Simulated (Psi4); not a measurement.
# MP2/aug-pcseg-2 (density fitting, density fitting for correlation, sweep point 3) run of Mg2O2 ((MgO)2 ring)

Aim: the vertical singlet–triplet gap of Mg2O2 ((MgO)2 ring) at MP2/aug-pcseg-2 (density fitting, density fitting for correlation, sweep point 3), from 2 runs. 

Program for the calculation: Psi4 1.11.

**1. The molecule**

The species is Mg2O2 (4 atoms), meant as a singlet with charge 0. The shape comes from GFN2-xTB, which is rough for such elements, and wasn't checked as a minimum.

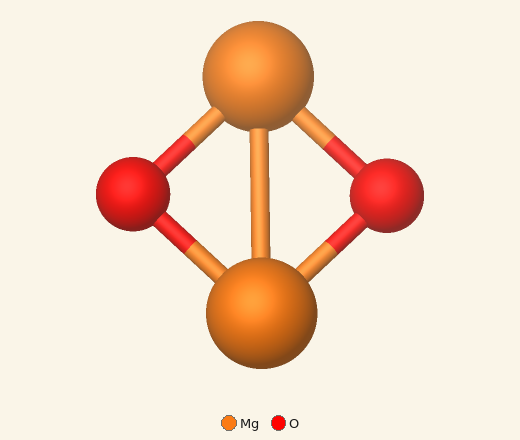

Viewed from a chosen angle; magnesium orange, oxygen red.

**2. The energy at MP2/aug-pcseg-2 (density fitting, density fitting for correlation, sweep point 3)**

The input, input.dat:

```
memory 1600 MB

molecule m {
  0 1
  Mg    -0.639390    -0.699190    -0.853290
  O      1.155900    -0.343360    -0.587580
  Mg     0.639430     0.699280     0.853240
  O     -1.155940     0.343270     0.587640
  symmetry c1
}

set {
  basis           aug-pcseg-2
  puream          true
  scf_type        df
  num_frozen_docc 4
}

e = energy('mp2')
```

Command:

```bash
$ psi4 -i input.dat -o output.dat -n 1
```

output.dat:

```text
[...]
  Running in c1 symmetry.
[...]
  Nuclear repulsion =  152.302873836221238
[...]
  Multiplicity = 1
[...]
  Nalpha       = 20
  Nbeta        = 20
[...]
    Number of basis functions: 148
[...]
   @DF-RHF iter   1:  -548.47608935328310   -1.23319e+00   7.51818e-03 DIIS/ADIIS
[...]
   @DF-RHF iter  12:  -549.00392997554741   -2.03727e-10   8.79744e-09 DIIS
[...]
    Orbital Energies [Eh]
    ---------------------
    Doubly Occupied:
       1A    -48.924165     2A    -48.924146     3A    -20.387034
       4A    -20.387018     5A     -3.717402     6A     -3.717106
       7A     -2.240755     8A     -2.240162     9A     -2.239865
      10A     -2.237223    11A     -2.237196    12A     -2.236465
      13A     -1.093027    14A     -1.071319    15A     -0.410539
      16A     -0.383138    17A     -0.357058    18A     -0.355431
      19A     -0.326118    20A     -0.320259
[...]
  @DF-RHF Final Energy:  -549.00392997554741
   => Energetics <=
    Nuclear Repulsion Energy =            152.3028738362212380
    One-Electron Energy =               -1075.0027491879284298
    Two-Electron Energy =                 373.6959453761597842
    Total Energy =                       -549.0039299755474076
[...]
 Multipole Moments:
 ------------------------------------------------------------------------------------
     Multipole            Electronic (a.u.)      Nuclear  (a.u.)        Total (a.u.)
 ------------------------------------------------------------------------------------
 L = 1.  Multiply by 2.5417464519 to convert [e a0] to [Debye]
 Dipole X            :          0.0002063            0.0000002            0.0002065
 Dipole Y            :          0.0003798            0.0000005            0.0003803
 Dipole Z            :         -0.0002262           -0.0000003           -0.0002265
 Magnitude           :                                                    0.0004884
[...]
```

It took 3 s on 1 thread of Intel Xeon Platinum 8375C at 2.90GHz (Ice Lake), shared host; peak memory 0.28 GiB.

**3. The triplet**

The input, mg2o2.inp:

```
memory 1600 MB

molecule {
  0 3
  Mg    -0.639390    -0.699190    -0.853290
  O      1.155900    -0.343360    -0.587580
  Mg     0.639430     0.699280     0.853240
  O     -1.155940     0.343270     0.587640
  symmetry c1
}

set {
  basis           aug-pcseg-2
  reference       uhf
  puream          true
  scf_type        df
  num_frozen_docc 4
  maxiter         150
}

energy_value = energy("mp2")
print_variables()
```

Command:

```bash
$ psi4 -i mg2o2.inp -o mg2o2.out -n 1
```

mg2o2.out:

```text
[...]
  Running in c1 symmetry.
[...]
  Nuclear repulsion =  152.302873836221238
[...]
  Multiplicity = 3
[...]
  Nalpha       = 21
  Nbeta        = 19
[...]
    Number of basis functions: 148
[...]
   @DF-UHF iter   1:  -548.65779271628605   -1.41489e+00   5.34261e-03 DIIS/ADIIS
[...]
   @DF-UHF iter  25:  -548.96731338977111   -5.34328e-12   9.68208e-09 DIIS
[...]
   @S^2 Observed:                2.096288440E+00
[...]
    Orbital Energies [Eh]
    ---------------------
    Alpha Occupied:
       1A    -48.952616     2A    -48.952535     3A    -20.525160
       4A    -20.525126     5A     -3.747062     6A     -3.746710
       7A     -2.271726     8A     -2.267786     9A     -2.267622
      10A     -2.267455    11A     -2.267093    12A     -2.266706
      13A     -1.255556    14A     -1.237191    15A     -0.592986
      16A     -0.530372    17A     -0.510951    18A     -0.489159
      19A     -0.488103    20A     -0.462545    21A     -0.183852
    Alpha Virtual:
      22A     -0.051691    23A      0.023642    24A      0.029763
      25A      0.034394    26A      0.034469    27A      0.041397
[...]
  @DF-UHF Final Energy:  -548.96731338977111
   => Energetics <=
    Nuclear Repulsion Energy =            152.3028738362212380
    One-Electron Energy =               -1072.3281388670939123
    Two-Electron Energy =                 371.0579516411016243
    Total Energy =                       -548.9673133897711068
  UHF NO Occupations:
  HONO-2 :   19  A 1.9555157
  HONO-1 :   20  A 1.0000000
[...]
 Multipole Moments:
 ------------------------------------------------------------------------------------
     Multipole            Electronic (a.u.)      Nuclear  (a.u.)        Total (a.u.)
 ------------------------------------------------------------------------------------
 L = 1.  Multiply by 2.5417464519 to convert [e a0] to [Debye]
 Dipole X            :          0.0014415            0.0000002            0.0014417
 Dipole Y            :          0.0013359            0.0000005            0.0013364
 Dipole Z            :          0.0012985           -0.0000003            0.0012982
 Magnitude           :                                                    0.0023558
[...]
```

It took 4.5 s on 1 thread of Intel Xeon Platinum 8375C at 2.90GHz (Ice Lake), shared host; peak memory 0.28 GiB.

**4. What came out**

Level: MP2/aug-pcseg-2 (density fitting, density fitting for correlation, sweep point 3), 4 core orbitals frozen.

| quantity | value |
| --- | --- |
| singlet: total energy | -549.62272 Eh |
| singlet: HOMO energy (Hartree–Fock orbitals) | -8.71 eV |
| singlet: LUMO energy (Hartree–Fock orbitals) | -0.52 eV |
| singlet: HOMO–LUMO gap (Hartree–Fock orbitals) | 8.19 eV |
| singlet: correlation energy (4 core orbitals frozen) | -618.8 mEh |
| triplet: total energy | -549.53391 Eh |
| triplet: HOMO energy (Hartree–Fock orbitals) (highest over α and β) | -5.00 eV |
| triplet: LUMO energy (Hartree–Fock orbitals) (lowest over α and β) | -1.41 eV |
| triplet: correlation energy (4 core orbitals frozen) | -566.6 mEh |
| triplet: ⟨S²⟩ of the reference determinant | 2.096 |
| vertical energy of the triplet above the singlet | 2.417 eV |

**Reading.** At this shape the triplet lies 2.42 eV (56 kcal/mol) above the singlet.
